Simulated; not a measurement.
# Ionisation energy of three layers of puckered SnS

Three layers of puckered SnS between vacuum on both sides (PBE-D3(BJ), 10 × 12 k-points in the plane). The curve is the electrostatic potential energy of an electron, averaged over planes parallel to the surface; zero is the valence edge.

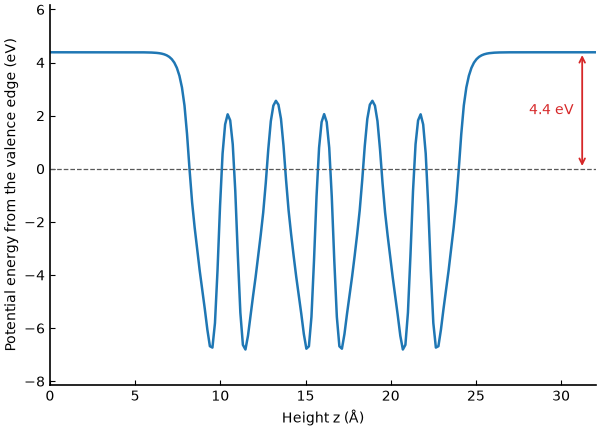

Away from the layers the potential is flat, and its height above the valence edge is the ionisation energy: 4.4 eV on both faces. Near the atoms the curve depends on how their cores are smoothed; only its flat parts count here. PBE puts the valence edge too high as a rule, so measured ionisation energies tend to be larger. The sheet is a model: the run doesn't tell whether it can be made.

Unless a measurement is named, the values are calculated.

The run (SCF, bands and DOS, PBE-D3(BJ), SnS, 12 atoms, k-mesh 10×12×1, cutoff 420 eV) took 85 s on 4 threads of AMD EPYC 7R43 (Zen 3), shared host.
